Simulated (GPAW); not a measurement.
# Fe2 Cr6 Fe2 110: which magnetic order is lowest

Does Fe2 Cr6 Fe2 110 prefer parallel or opposed moments, or none?

Main program and level: GPAW 26.7.0; PBE; plane waves with GPAW's PAW setups, scalar-relativistic.

## 1. Starting point

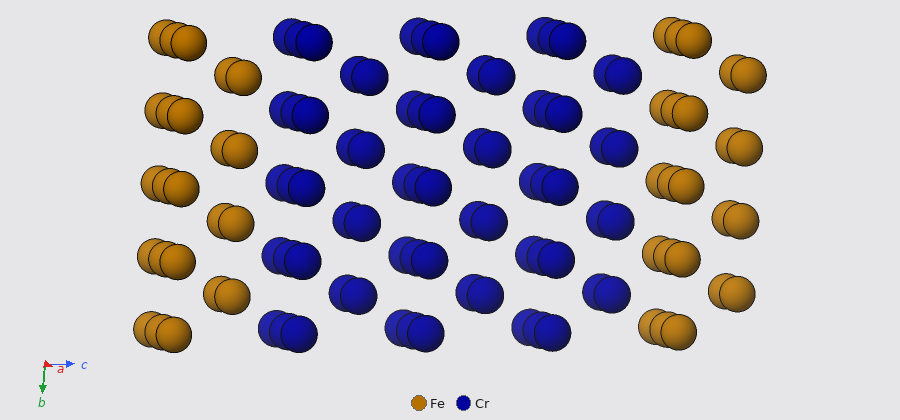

The starting structure, seen from the side, with the c axis across the page (iron orange, chromium blue). 2×4×1 cells are drawn. Some periodic images of atoms are drawn too.

The cell holds 10 atoms: 4 Fe and 6 Cr. Cell: a = 2.498 Å, b = 2.498 Å, c = 30.261 Å, α = 90.0°, β = 90.0°, γ = 109.5°. ideal sites on the substrate's mesh, layer spacings from atomic volumes, unrelaxed, 12 A of vacuum. Vacuum lies along c.

## 2. Start 1: ferro ++++

Parallel moments need no larger cell; this start tests for a ferromagnetic state only.

Contents of order1.py:

```python
import json
import numpy as np
from ase import Atoms
from ase.parallel import paropen, parprint
from gpaw import GPAW

atoms = Atoms(['Fe', 'Fe', 'Cr', 'Cr', 'Cr', 'Cr', 'Cr', 'Cr', 'Fe', 'Fe'],
    cell=[[1.442, -2.039296, 0.0],
         [1.442, 2.039296, 0.0],
         [0.0, 0.0, 30.261177]],
    scaled_positions=[[0.0, 0.0, 0.198274],
         [0.5, 0.5, 0.264575],
         [0.0, 0.0, 0.331438],
         [0.5, 0.5, 0.398863],
         [0.0, 0.0, 0.466288],
         [0.5, 0.5, 0.533712],
         [0.0, 0.0, 0.601137],
         [0.5, 0.5, 0.668562],
         [0.0, 0.0, 0.735425],
         [0.5, 0.5, 0.801726]],
    pbc=True,
    magmoms=[2.6, 2.6, 0.0, 0.0, 0.0, 0.0, 0.0, 0.0, 2.6, 2.6])
atoms.calc = GPAW(mode={'name': 'pw', 'ecut': 450},
    xc='PBE',
    kpts={'size': (20, 20, 1), 'gamma': True},
    occupations={'name': 'fermi-dirac', 'width': 0.05},
    convergence={'density': 1e-05, 'energy': 1e-05},
    maxiter=200,
    mixer={'name': 'pulay', 'beta': 0.03, 'nmaxold': 8, 'weight': 100},
    symmetry={'tolerance': 1e-4},
    txt='order1.txt')
e = atoms.get_potential_energy(force_consistent=True)
res = {'free_energy': e, 'energy_sigma0': atoms.get_potential_energy(), 'fermi_energy': atoms.calc.get_fermi_level()}
res['moments'] = atoms.get_magnetic_moments().tolist()
res['total'] = atoms.get_magnetic_moment()
parprint('site moments (muB):', np.round(res['moments'], 3))
parprint(f"total moment: {res['total']:.3f} muB")
parprint(f'free energy: {e:.6f} eV')
atoms.calc.write('order1.gpw')
with paropen('results.json', 'w') as f:
    json.dump(res, f)
```

Command:

```console
$ OMP_NUM_THREADS=1 mpirun -n 4 gpaw python order1.py > order1.log
```

Numbers of over 12 decimals in the logs are rounded to 6 here.

What it wrote:

```text
site moments (muB): [ 2.62   2.206 -0.224  0.062 -0.017 -0.017  0.062 -0.224  2.206  2.62 ]
total moment: 9.269 muB
free energy: -90.267614 eV

--- order1.txt ---
Input parameters:
  mode=PW(ecut=450),
  convergence={'density': 1e-05, 'energy': 1e-05},
  kpts=MonkhorstPack(size=(20, 20, 1), gamma=True),
  maxiter=200,
  mixer=Pulay(name='pulay', nmaxold=8, beta=0.03, weight=100, sigma=0.015, g_ss=None),
  occupations=Occupations(name='fermi-dirac', width=0.05),
  symmetry=Symmetry(tolerance=0.0001),
  xc=XC(name='PBE')

Diagonalizing LCAO Hamiltonian
Converting LCAO to pw mode

          Fe

       Fe

          Cr

       Cr

          Cr

       Cr

          Cr

       Cr

          Fe

       Fe

Atoms  # Å, Bohr magnetons
|   | symbol |        x |        y |         z |    initial magnetic moments |
|---|--------|----------|----------|-----------|-----------------------------|
| 0 |     Fe | 0.000000 | 0.000000 |  6.000005 | ( 0.0000,  0.0000,  2.6000) |
| 1 |     Fe | 1.442000 | 0.000000 |  8.006351 | ( 0.0000,  0.0000,  2.6000) |
| 2 |     Cr | 0.000000 | 0.000000 | 10.029704 | ( 0.0000,  0.0000,  0.0000) |
| 3 |     Cr | 1.442000 | 0.000000 | 12.070064 | ( 0.0000,  0.0000,  0.0000) |
| 4 |     Cr | 0.000000 | 0.000000 | 14.110424 | ( 0.0000,  0.0000,  0.0000) |
| 5 |     Cr | 1.442000 | 0.000000 | 16.150753 | ( 0.0000,  0.0000,  0.0000) |
| 6 |     Cr | 0.000000 | 0.000000 | 18.191113 | ( 0.0000,  0.0000,  0.0000) |
| 7 |     Cr | 1.442000 | 0.000000 | 20.231473 | ( 0.0000,  0.0000,  0.0000) |
| 8 |     Fe | 0.000000 | 0.000000 | 22.254826 | ( 0.0000,  0.0000,  2.6000) |
| 9 |     Fe | 1.442000 | 0.000000 | 24.261172 | ( 0.0000,  0.0000,  2.6000) |

Unit cell  # Å
| periodic |        x |         y |         z |   lengths |     angles |
|----------|----------|-----------|-----------|-----------|------------|
|      yes | 1.442000 | -2.039296 |  0.000000 |  2.497617 |  90.000000 |
|      yes | 1.442000 |  2.039296 |  0.000000 |  2.497617 |  90.000000 |
|      yes | 0.000000 |  0.000000 | 30.261177 | 30.261177 | 109.471222 |

Number of symmetries: 4

BZ-sampling:
  Number of BZ points: 400
  Number of IBZ points: 111

  Monkhorst-Pack size: [20, 20, 1]
  Monkhorst-Pack shift: [0.025, 0.025, 0.0]

K-points  # in reciprocal-cell coordinates
|     |                                coordinates |     weight |
|-----|--------------------------------------------|------------|
|   0 | ( -0.00000000,  -0.00000000,   0.00000000) | 0.00250000 |
|   1 | (  0.05000000,  -0.05000000,   0.00000000) | 0.00500000 |
|   2 | (  0.05000000,  -0.00000000,   0.00000000) | 0.01000000 |
|   3 | (  0.05000000,   0.05000000,   0.00000000) | 0.00500000 |
|   4 | (  0.10000000,  -0.10000000,   0.00000000) | 0.00500000 |
|   5 | (  0.10000000,  -0.05000000,   0.00000000) | 0.01000000 |
|   6 | (  0.10000000,  -0.00000000,   0.00000000) | 0.01000000 |
|   7 | (  0.10000000,   0.05000000,   0.00000000) | 0.01000000 |
|   8 | (  0.10000000,   0.10000000,   0.00000000) | 0.00500000 |
|   9 | (  0.15000000,  -0.15000000,   0.00000000) | 0.00500000 |
| ... |                                            |            |
| 110 | (  0.50000000,   0.50000000,   0.00000000) | 0.00250000 |

Plane wave coefficients: 3902
Cutoff: 450.000000 eV

Spin-components: 2 (collinear spins)
Bands:           52
Projectors:      60
Spin-degeneracy: 1
Datatype:        complex128

Parallelization:
  kpt:    4
  domain: 1
  band:   1

Density:
  Valence electrons: 68.0
  Components: 2
  Grid points: [ 14  14 150]
  Charge: 0.0  # |e|

Potential:
  Grid points: [ 14  14 150]

species:
  Fe:
    name:    Iron
    Z:       26.0
    valence: 8
    core:    18
    charge:  0.0  # [|e|]
    compensation charges:
      type: gauss
      rc: 0.33  # [Å]
      lmax: 2
    cutoffs:
      filter: 2.06  # [Å]
      core: 2.67  # [Å]
    projectors
    | kind |    occ | energy [eV] | rcut [Å] |
    |------|--------|-------------|----------|
    |   4s |  2.000 |      -5.291 |    1.164 |
    |   4p |  0.000 |      -1.326 |    1.058 |
    |   3d |  6.000 |      -7.505 |    1.058 |
    |    s |        |      21.920 |    1.164 |
    |    p |        |      25.885 |    1.058 |
    |    d |        |      19.706 |    1.058 |

    Using partial waves for Fe as LCAO basis

  Cr:
    name:    Chromium
    Z:       24.0
    valence: 6
    core:    18
    charge:  0.0  # [|e|]
    compensation charges:
      type: gauss
      rc: 0.35  # [Å]
      lmax: 2
    cutoffs:
      filter: 2.14  # [Å]
      core: 3.04  # [Å]
    projectors
    | kind |    occ | energy [eV] | rcut [Å] |
    |------|--------|-------------|----------|
    |   4s |  1.000 |      -4.007 |    1.164 |
    |   4p |  0.000 |      -0.989 |    1.217 |
    |   3d |  5.000 |      -2.913 |    1.111 |
    |    s |        |      23.205 |    1.164 |
    |    p |        |      26.223 |    1.217 |
    |    d |        |      24.299 |    1.111 |

    Using partial waves for Cr as LCAO basis

Reference energy: -309972.083098  # eV

eigensolver:
  PPCG
  Converge bands: occupied
  niter=2

density mixing:
  Pulay-Mixer
  Linear mixing parameters: 0.03
  Old densities: 8
  Fourier metric: weight=100, sigma=0.015

occupation numbers:
  Fermi-Dirac:
    width: 0.0500  # eV

poisson solver:
  ecut: 3600.000000  # eV

xc functional:
  name: PBE with 2 nearest neighbor stencil

convergence criteria:
- Maximum integral of absolute [dens]ity change: 1e-05 electrons / valence electron
- Maximum [total energy] change in last 3 cyles: 1e-05 eV / valence electron
- Maximum integral of absolute [eigenst]ate change: 4e-08 eV^2 / valence electron
maximum number of iterations: 200

SCF iterations
|iter     |      energy | eigst |  dens |  magmom |
|---------|-------------|-------|-------|---------|
|iter:   1|       0s | -105.763922 | +0.68 |       | +10.4278|
|iter:   2|      13s | -102.392568 | -0.68 | -0.55 | +10.4000|
|iter:   3|      26s | -100.810836 | -1.13 | -0.61 | +10.3746|
|iter:   4|      39s |  -98.002180 | -1.05 | -0.66 | +10.3417|
|iter:   5|      52s |  -92.162105 | -0.57 | -0.70 | +10.2029|
|iter:   6|      65s |  -90.635900 | -0.38 | -0.95 |  +9.9876|
|iter:   7|      78s |  -90.954706 | -1.57 | -1.20 |  +9.9839|
|iter:   8|      91s |  -90.332270 | -1.97 | -1.15 |  +9.9761|
|iter:   9|     104s |  -90.197750 | -2.49 | -1.29 |  +9.9628|
|iter:  10|     117s |  -90.101501 | -2.07 | -1.33 |  +9.9274|
[... 57 iterations left out ...]
|iter:  68|     805s |  -90.233628c| -8.30c| -4.42 |  +9.2698|
|iter:  69|     811s |  -90.233628c| -8.59c| -4.46 |  +9.2698|
|iter:  70|     817s |  -90.233629c| -8.18c| -4.48 |  +9.2697|
|iter:  71|     823s |  -90.233629c| -8.03c| -4.57 |  +9.2695|
|iter:  72|     829s |  -90.233630c| -8.14c| -4.72 |  +9.2694|
|iter:  73|     835s |  -90.233630c| -7.96c| -4.74 |  +9.2694|
|iter:  74|     841s |  -90.233630c| -8.47c| -4.75 |  +9.2693|
|iter:  75|     847s |  -90.233630c| -8.30c| -4.81 |  +9.2692|
|iter:  76|     853s |  -90.233630c| -8.38c| -4.97 |  +9.2692|
|iter:  77|     859s |  -90.233630c| -8.49c| -5.16c|  +9.2692|

Converged in 77 steps
Energy contributions relative to reference atoms: (reference = -309972.083098)

Energy contributions:
  Kinetic:         -89.209953
  Coulomb:          53.312021
  Zero:              1.875412
  External:          0.000000
  Xc:              -56.177126
  Entropy:          -0.067968
  Spinorbit:         0.000000
  ----------------------------
  Free energy:     -90.267614
  Extrapolated:    -90.233630

dipole moment: (-35.504610, 0.000000, 0.000391)  # |e|*Ang

Total magnetic moment: (0.000000, 0.000000, 9.269154)

Local magnetic moments
|        x |        y |         z |
|----------|----------|-----------|
| 0.000000 | 0.000000 |  2.619805 |  # Fe   0
| 0.000000 | 0.000000 |  2.205729 |  # Fe   1
| 0.000000 | 0.000000 | -0.224145 |  # Cr   2
| 0.000000 | 0.000000 |  0.062455 |  # Cr   3
| 0.000000 | 0.000000 | -0.016827 |  # Cr   4
| 0.000000 | 0.000000 | -0.016828 |  # Cr   5
| 0.000000 | 0.000000 |  0.062456 |  # Cr   6
| 0.000000 | 0.000000 | -0.224145 |  # Cr   7
| 0.000000 | 0.000000 |  2.205729 |  # Fe   8
| 0.000000 | 0.000000 |  2.619805 |  # Fe   9

Fermi level: 5.480
Eigenvalues  # (at kpt = [-0.000, -0.000, 0.000])
| band index |      eig [eV] | occ [0-1] |      eig [eV] | occ [0-1] |
|------------|---------------|-----------|---------------|-----------|
|          0 |        -2.349 |     1.000 |        -2.285 |     1.000 |
|        ... |               |           |               |           |
|         29 |         4.230 |     1.000 |         5.223 |     0.994 |
|         30 |         4.280 |     1.000 |         5.234 |     0.993 |
|         31 |         4.281 |     1.000 |         5.521 |     0.309 |
|         32 |         4.349 |     1.000 |         5.691 |     0.015 |
|         33 |         4.518 |     1.000 |         5.877 |     0.000 |
|         34 |         4.524 |     1.000 |         6.103 |     0.000 |
|         35 |         4.538 |     1.000 |         6.195 |     0.000 |
|         36 |         4.618 |     1.000 |         6.249 |     0.000 |
|         37 |         4.642 |     1.000 |         6.282 |     0.000 |
|         38 |         4.666 |     1.000 |         6.297 |     0.000 |
|         39 |         4.833 |     1.000 |         6.406 |     0.000 |
|         40 |         4.880 |     1.000 |         6.436 |     0.000 |
|         41 |         5.307 |     0.970 |         6.471 |     0.000 |
|         42 |         5.343 |     0.940 |         6.471 |     0.000 |
|         43 |         5.770 |     0.003 |         6.500 |     0.000 |
|         44 |         6.049 |     0.000 |         6.539 |     0.000 |
|        ... |               |           |               |           |
|         51 |         6.558 |     0.000 |         7.039 |     0.000 |

No gap
No difference between direct/indirect transitions
```

The job ended after 15 min (4 MPI ranks of Intel Xeon Platinum 8488C (Sapphire Rapids), shared host; peak memory 1.8 GiB).

Spin moment in the augmentation sphere by atom:

| atom | spin moment in the augmentation sphere (μB) |
| --- | --- |
| Fe1 | 2.62 |
| Fe2 | 2.21 |
| Cr3 | -0.22 |
| Cr4 | 0.06 |
| Cr5 | -0.02 |
| Cr6 | -0.02 |
| Cr7 | 0.06 |
| Cr8 | -0.22 |
| Fe9 | 2.21 |
| Fe10 | 2.62 |

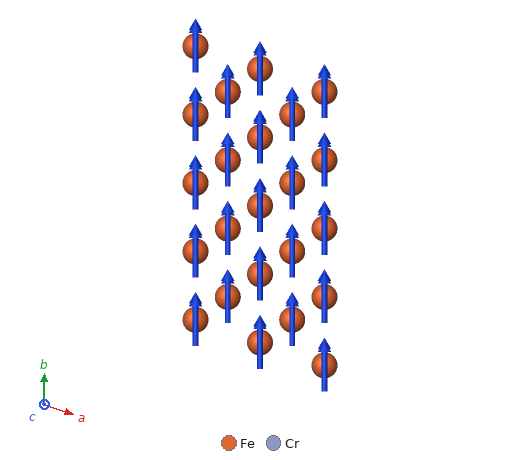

Spin moment in the augmentation sphere as arrows, the longest 2.62 μB. Up and down stand for the sign. Arrows give size and sign along the axis of quantisation, drawn up and down the page. Each arrow also spans its atom, so small moments look longer than they are. The two directions have two colours. 2×4×1 cells are drawn. Some periodic images of atoms are drawn too.

Numbers from this step:

```yaml
magnetization: 9.269 μB
final_state: ferromagnetic
```

After 77 cycles the largest moment stands at 2.62 μB.

[end of part 1 of 2]

[Logs and program files are shortened in this print: banners, set-up blocks, solver, clock and traceback lines can be left out without a mark of their own.]

[Logs are printed without paths, hosts, clocks, repeated set-up lines and the standing remarks that a program may print on its own settings, such as how far it seeks lower states.]

[Hosts, paths, dates, database ids (printed as entryN), source tags and the programs' standing remarks are cut or masked in the printed files.]

[Where a cell is said to come from a database of computed structures, the database is the Materials Project.]
